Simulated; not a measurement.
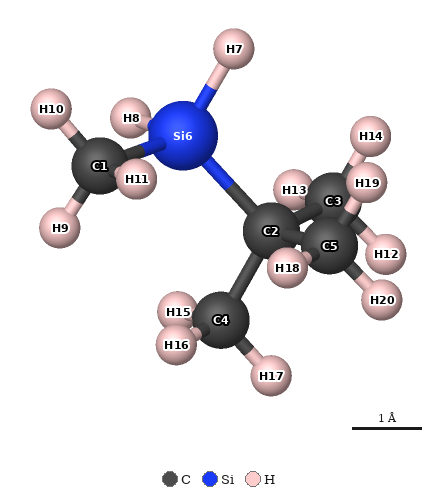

Figure 1. The structure as given in the input (ball-and-stick view, seen at a tilt; atoms are numbered from 1 in the order of the input). Bond lengths as drawn: C–C 1.54 Å, C–H 1.11 Å, C–Si 1.89 to 1.92 Å and H–Si 1.51 Å.

**Two runs on C5H14Si**

System: C5H14Si.
Method of the first run: RKS r2SCAN-D4/def2-TZVP.

The geometry comes from this level: PBE-D4/def2-SVP. Text and figures count atoms from 1; the logs count them from 0 in places.

### The input, the first run
```yaml
crystal:
  periodic: [false, false, false]
  atoms:
    - {symbol: C, position_ang: [0.006113, 2.558540, 0.024301]}
    - {symbol: C, position_ang: [-0.019371, -0.616385, -0.018680]}
    - {symbol: C, position_ang: [0.777185, -1.839725, 0.472820]}
    - {symbol: C, position_ang: [-0.063374, -0.605293, -1.558492]}
    - {symbol: C, position_ang: [-1.450896, -0.662954, 0.548659]}
    - {symbol: Si, position_ang: [0.862751, 0.973317, 0.607366]}
    - {symbol: H, position_ang: [0.896711, 0.943417, 2.117399]}
    - {symbol: H, position_ang: [2.290532, 0.961605, 0.113824]}
    - {symbol: H, position_ang: [0.004660, 2.628109, -1.082471]}
    - {symbol: H, position_ang: [0.528875, 3.452864, 0.419955]}
    - {symbol: H, position_ang: [-1.045499, 2.597729, 0.374415]}
    - {symbol: H, position_ang: [0.292147, -2.782626, 0.133286]}
    - {symbol: H, position_ang: [1.815682, -1.841632, 0.080608]}
    - {symbol: H, position_ang: [0.834808, -1.877930, 1.580876]}
    - {symbol: H, position_ang: [0.953689, -0.560529, -2.001605]}
    - {symbol: H, position_ang: [-0.642551, 0.255621, -1.953048]}
    - {symbol: H, position_ang: [-0.550353, -1.530717, -1.940208]}
    - {symbol: H, position_ang: [-2.061627, 0.201172, 0.212791]}
    - {symbol: H, position_ang: [-1.455629, -0.669319, 1.658787]}
    - {symbol: H, position_ang: [-1.973874, -1.585277, 0.209426]}
basis:
  gaussian: {orbitals: def2-TZVP, initial_orbitals: start.molden}
hamiltonian: {xc: r2scan, dispersion: d4}
scf: {omitted_lower_state_checks: [starts]}
output: {orbitals: {seedname: orbitals}}
```

Launched with:
```bash
dft run in.yaml --threads 4 --pin off --events-out ev --progress --plain --max-ram 4787MiB
```

Hardware: 4 threads of Arm Neoverse V1, 23 GiB of memory available, shared host.

### Output (the first run)
```
Functional definition: r2SCAN
  parameter k0 = 0.174
  parameter k1 = 0.065
  parameter a1 = 4.9479
  exchange = r2scan_x(k0 = k0, k1 = k1, a1 = a1)
  correlation = r2scan_c
these checks for a lower state are left out or cut short: starts
1768 factors; their error is unknown
mean field evaluation 1: about -13289.6969 eV, gradient 6.3e0 eV
mean field evaluation 2: about -13289.7435 eV, gradient 4.8e-2 eV
mean field evaluation 4: about -13289.6915 eV, gradient 5.2e-4 eV
mean field -13289.69152768 eV, -488.3871555659 hartree, gradient 2.6e-5 eV, S^2 0.000000; 0 other end points of the search recorded, 0 dependent functions left out
reference -13289.69154316 eV, -488.3871561348 hartree; 29, 29 occupied and 247, 247 virtual orbitals, 1768 factors
Total energy: -13289.81973202 eV, -488.3918669882 hartree
Checks for a lower state left out: starts
```

The input of the second run differs as follows (lines with − go, lines with + come):
```diff
-hamiltonian: {xc: r2scan, dispersion: d4}
+hamiltonian: {xc: pbe0, dispersion: d4}
```

What does this change do to the results?

The total energies belong to different models, so their difference says nothing on which is more stable or more accurate. The HOMO goes from −6.65 to −7.63 eV. The LUMO goes from 0.61 to 0.84 eV.

### Output (the second run)
```
Functional definition: PBE0
  parameter a = 0.25
  parameter kappa = 0.804
  parameter beta = 0.06672455060314922
  exchange = (1 - a)*pbe_x(kappa = kappa, mu = beta*pi^2/3) + a*exact_x
  correlation = pbe_c(beta = beta)
these checks for a lower state are left out or cut short: starts
1784 factors; their error is unknown
mean field evaluation 1: about -13103.4803 eV, gradient 2.0e2 eV
mean field evaluation 2: about -13167.0626 eV, gradient 1.0e2 eV
mean field evaluation 4: about -13268.3182 eV, gradient 4.1e1 eV
mean field evaluation 8: about -13283.7536 eV, gradient 6.2e-1 eV
mean field -13283.75428823 eV, -488.1689660405 hartree, gradient 2.7e-5 eV, S^2 0.000000; 0 other end points of the search recorded, 0 dependent functions left out
reference -13283.75432802 eV, -488.1689675027 hartree; 29, 29 occupied and 247, 247 virtual orbitals, 1784 factors
Total energy: -13284.16015629 eV, -488.1838814165 hartree
Checks for a lower state left out: starts
```

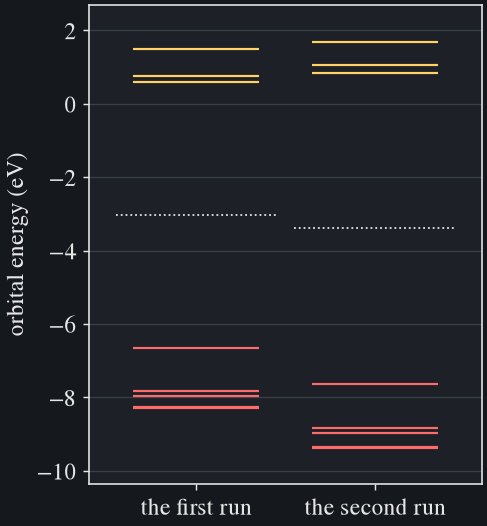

Figure 2. The five highest filled and three lowest empty orbital energies of the two runs; the dotted lines part filled from empty levels. The HOMO–LUMO gap is 7.26 eV in the first run and 8.46 eV in the second run.

### The two runs side by side

```tsv
quantity	the first run	the second run
outcome	converged	converged
total energy (hartree)	−488.391867	−488.183881
HOMO (eV)	−6.65	−7.63
LUMO (eV)	0.61	0.84
basis functions	276	276
wall time (shared host)	6.5 s	6 s
```
